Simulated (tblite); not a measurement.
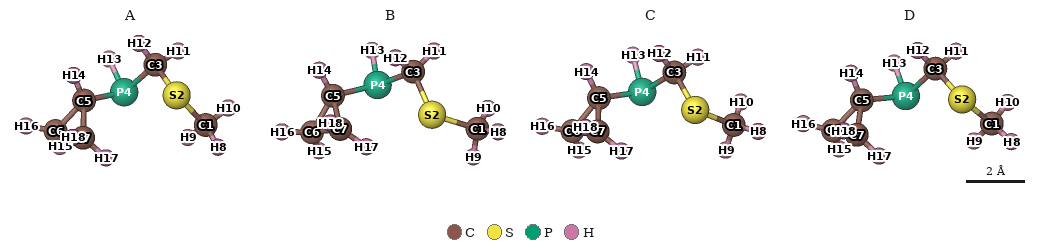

4 geometries from one relaxation of C5H11PS, in shuffled order. Style: ball-and-stick. Shown at a tilt.

The calculation used tblite 0.8.0, GFN2-xTB geometry optimisation, gas phase. 

> Put them in the order of the run, from the start to the converged end.

B, C, D, A. They are steps 0, 30, 71, 132, at +100.3 kJ/mol, +10.1 kJ/mol, +2.29 kJ/mol relative to the last. Over 132 geometry steps the energy falls by 100.3 kJ/mol. H9 moves most after the best rigid fit: 1.14 Å. By element the largest moves are H 1.14 Å, S 0.83 Å, C 0.46 Å, P 0.34 Å. Among the contacts that change: P4–C5 1.878 → 1.833 Å, P4–H13 1.448 → 1.404 Å, S2–C3 1.777 → 1.819 Å, C6–H16 1.120 → 1.080 Å. Among the angles between lasting bonds that change: C1–S2–C3 114.3° → 98.9°, C5–P4–H13 109.3° → 96.0°, C3–P4–H13 104.8° → 93.1°. Groups turn about C1–S2 by about 65°, S2–C3 by about 30°, C3–P4 by about 20°. The run took 0.93 s on 1 thread of Arm Neoverse V1 (shared host).
